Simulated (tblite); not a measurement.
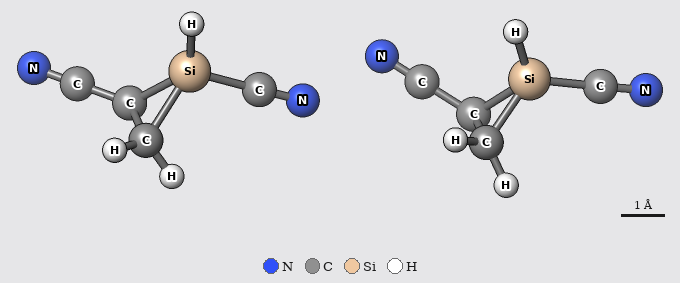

Two geometries of C₄H₃N₂Si (multiplicity 2), drawn at one scale. One is the start of a relaxation, the other its converged end. The picture is a ball-and-stick view, seen at a tilt.

The calculation used GFN2-xTB geometry optimisation, gas phase in tblite 0.8.0. 

Which geometry has the lower energy?

Answer. The left one is the relaxed one. The atom that moves furthest after the best rigid fit is an H atom (0.45 Å). By element the largest moves are H 0.45 Å, N 0.43 Å, C 0.34 Å, Si 0.21 Å. Near-neighbour distances that change, for instance: C–Si 1.844 → 1.956 Å, C–C 1.456 → 1.365 Å, C–H 1.136 → 1.084 Å, C–Si 1.814 → 1.853 Å. Among the angles between lasting bonds that change: C–C–Si 114.6° → 133.1°, Si–C–H 115.6° → 128.8°, C–Si–H 114.2° → 126.3°. After 54 geometry steps the energy has fallen by 0.562 eV. The run took 0.29 s on 1 thread of Arm Neoverse V1 (shared host).
